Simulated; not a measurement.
# Calculations on SiNH₆Cl

### Relaxation

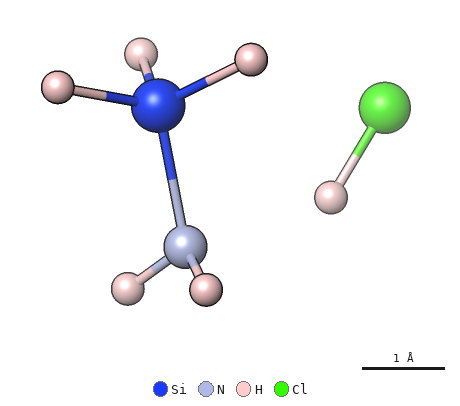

Starting structure of SiNH$_{6}$Cl. A ball-and-stick model, seen at a tilt.

The run was meant to prepare an end point of a later path (reaction) calculation, from a guessed geometry; whether the relaxed structure still is that end point isn't judged here.

These are results of an electronic-structure code, RKS B3LYP/def2-SVP, not measurements.

Input
```yaml
crystal:
  periodic: [false, false, false]
  atoms:
    - { symbol: Si, position_ang: [-0.069112, 0.140274, 0.185066] }
    - { symbol: "N", position_ang: [-0.030335, 0.079412, 1.979284] }
    - { symbol: H, position_ang: [-0.93556, 0.014708, 2.442506] }
    - { symbol: H, position_ang: [0.518035, 0.809734, 2.430834] }
    - { symbol: H, position_ang: [1.333457, 0.221405, -0.289332] }
    - { symbol: H, position_ang: [-0.800298, 1.343209, -0.33159] }
    - { symbol: H, position_ang: [-0.78614, -1.06609, -0.296514] }
    - { symbol: Cl, position_ang: [1.628468, -2.654294, 0.878818] }
    - { symbol: H, position_ang: [1.098686, -1.858258, 1.814227] }
basis:
  gaussian: { orbitals: def2-SVP }
hamiltonian:
  xc: b3lyp
relax:
  f_tol: 0.03
  max_steps: 50
```

Command:
```bash
dft run input.yaml --threads 1 --pin off --max-ram 2048MiB --backend cpu --events-out ev --progress --plain --runs-dir out
```

What does the optimiser find from here?

Answer. The atom that moves furthest after the best rigid fit is Cl8 (0.84 Å). Largest moves by element: Cl 0.84 Å, H 0.40 Å, N 0.30 Å, Si 0.20 Å. Near-neighbour distances that change, for instance: Si1–N2 1.796 → 1.769 Å, Cl8–H9 1.338 → 1.333 Å, Si1–H6 1.500 → 1.495 Å. Over 8 accepted moves (9 points after the start) the energy falls by 0.216 eV. Largest force component: 0.77 eV/Å at the start, 0.024 eV/Å at the end. The line search rejected the trial step at point 5 of the run, counted from 0.

The structure at the end:

```xyz
9

Si   -0.1535    0.2866    0.0775
N     0.0911   -0.1109    1.7840
H    -0.7481   -0.3152    2.3269
H     0.6745    0.5308    2.3212
H     1.1944    0.4268   -0.5332
H    -0.9168    1.5531   -0.1455
H    -0.9101   -0.8409   -0.5271
Cl    1.7042   -2.8200    1.7023
H     1.0216   -1.6802    1.8071
```

The end point in the same view:

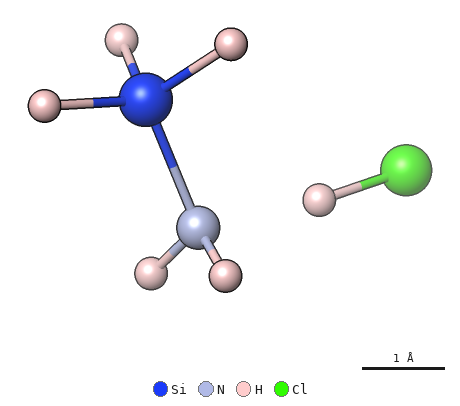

Limits of the set-up: the start holds two separate molecules, 2.2 Å apart at their closest, whose relative position is a soft coordinate and is computed without a dispersion correction.

### Relaxation

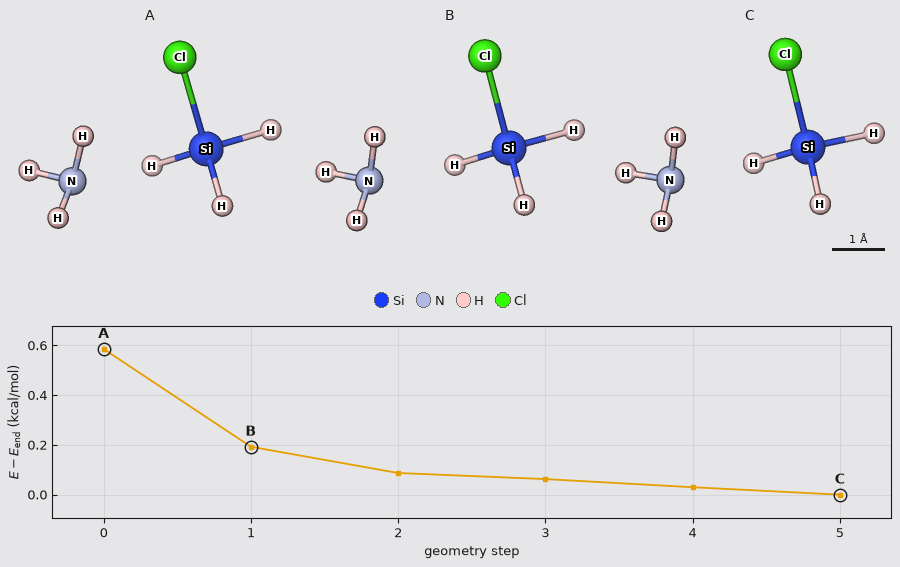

Frames of a relaxation of SiNH$_{6}$Cl, marked on the history of the run. Style: ball-and-stick. Shown at a tilt.

The run was meant to prepare an end point of a later path (reaction) calculation, from a guessed geometry; whether the relaxed structure still is that end point isn't judged here.

Computed with RKS B3LYP/def2-SVP.

Input file:
```yaml
crystal:
  periodic: [false, false, false]
  atoms:
    - { symbol: Si, position_ang: [0.440884, -0.277437, -0.462711] }
    - { symbol: "N", position_ang: [-0.265733, -0.199063, 2.474178] }
    - { symbol: H, position_ang: [-1.115194, -0.404807, 3.005197] }
    - { symbol: H, position_ang: [0.225206, 0.535794, 2.989217] }
    - { symbol: H, position_ang: [0.854056, -0.307741, -1.897713] }
    - { symbol: H, position_ang: [0.609348, 1.108201, 0.034418] }
    - { symbol: H, position_ang: [-0.941523, -0.800217, -0.360202] }
    - { symbol: Cl, position_ang: [1.807827, -1.586385, 0.493848] }
    - { symbol: H, position_ang: [0.342329, -1.038245, 2.537068] }
basis:
  gaussian: { orbitals: def2-SVP }
hamiltonian:
  xc: b3lyp
relax:
  f_tol: 0.03
  max_steps: 50
```

Launched with:
```bash
dft run input.yaml --threads 1 --pin off --max-ram 2048MiB --backend cpu --events-out ev --progress --plain --runs-dir out
```

Q: What happens along the run?

A: Over 5 geometry steps the energy falls by 0.59 kcal/mol. The largest force component goes from 0.55 to 0.018 eV/Å. The largest move after the best rigid fit is that of H9, 0.18 Å. By element the largest moves are H 0.18 Å, Cl 0.14 Å, N 0.05 Å, Si 0.05 Å. Among the contacts that change: Si1–Cl8 2.121 → 2.096 Å, N2–H9 1.038 → 1.021 Å. The run took 16 s on 1 thread of Arm Neoverse V2, with other jobs on the host, peak memory 0.15 GiB. From step 0 to 1: H9 moves most (0.19 Å), energy −0.39 kcal/mol. From step 1 to 5: H3 moves most (0.10 Å), energy −0.19 kcal/mol.

Limits of the set-up: the start holds two separate molecules, 2.6 Å apart at their closest, whose relative position is a soft coordinate and is computed without a dispersion correction.

### Path

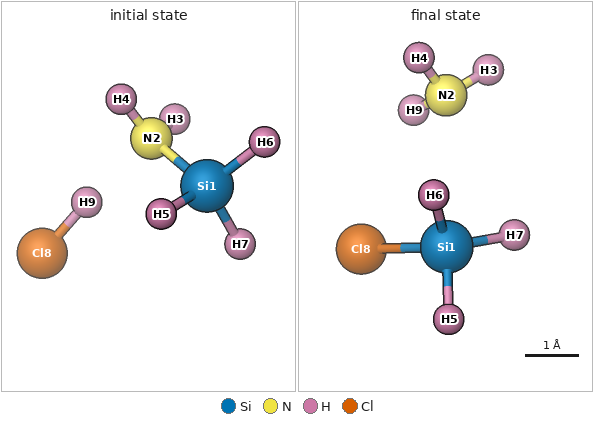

The two relaxed end points of a path for SiNH$_{6}$Cl. The picture is a ball-and-stick view, seen from a free direction.

Method: RKS B3LYP/def2-SVP.

Run with 7 movable images; climbing image; force threshold 0.03 eV/Å; iteration limit 60.

Start:
```xyz
9

Si   -0.1524    0.2850    0.0760
N     0.0900   -0.1096    1.7835
H    -0.7498   -0.3131    2.3256
H     0.6725    0.5332    2.3203
H     1.1962    0.4244   -0.5332
H    -0.9157    1.5509   -0.1503
H    -0.9080   -0.8437   -0.5277
Cl    1.7037   -2.8184    1.7086
H     1.0207   -1.6786    1.8105
```

End:
```xyz
9

Si    0.4526   -0.1781   -0.4964
N    -0.2319   -0.3349    2.5283
H    -1.1427   -0.5644    2.9300
H     0.1630    0.4001    3.1182
H     0.7516   -0.0815   -1.9564
H     0.5775    1.1756    0.0929
H    -0.8958   -0.7709   -0.3374
Cl    1.9214   -1.4610    0.2708
H     0.3615   -1.1548    2.6632
```

Q: Predict the minimum-energy path and its barrier.

A: The energy climbs by 0.44 eV to image 3 and then falls by 0.74 eV, so the end point sits at −0.30 eV. Breaking: Cl8–H9 (1.33 → 1.95 at the top → 2.87 Å), Si1–N2 (1.77 → 1.92 at the top → 3.11 Å). Forming: N2–H9 (1.82 → 1.07 at the top → 1.02 Å), Si1–Cl8 (3.97 → 2.69 at the top → 2.10 Å). The band converged in 18 iterations, with a climbing image at the top.

Energies of the converged images:

```json
{"image": "0", "path (Å)": "0.00", "E (eV)": "0.000"}
{"image": "1", "path (Å)": "0.56", "E (eV)": "0.030"}
{"image": "2", "path (Å)": "1.13", "E (eV)": "0.314"}
{"image": "3", "path (Å)": "1.69", "E (eV)": "0.445"}
{"image": "4", "path (Å)": "2.46", "E (eV)": "0.384"}
{"image": "5", "path (Å)": "3.24", "E (eV)": "0.160"}
{"image": "6", "path (Å)": "4.01", "E (eV)": "-0.199"}
{"image": "7", "path (Å)": "4.78", "E (eV)": "-0.301"}
{"image": "8", "path (Å)": "5.55", "E (eV)": "-0.299"}
```

The geometry at the top of the path:

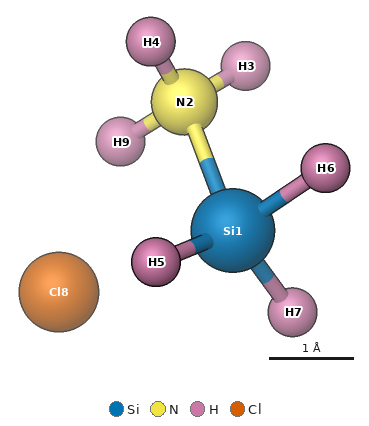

The run took 5 min on 1 thread of Arm Neoverse V2 (shared host), peak memory 0.15 GiB.
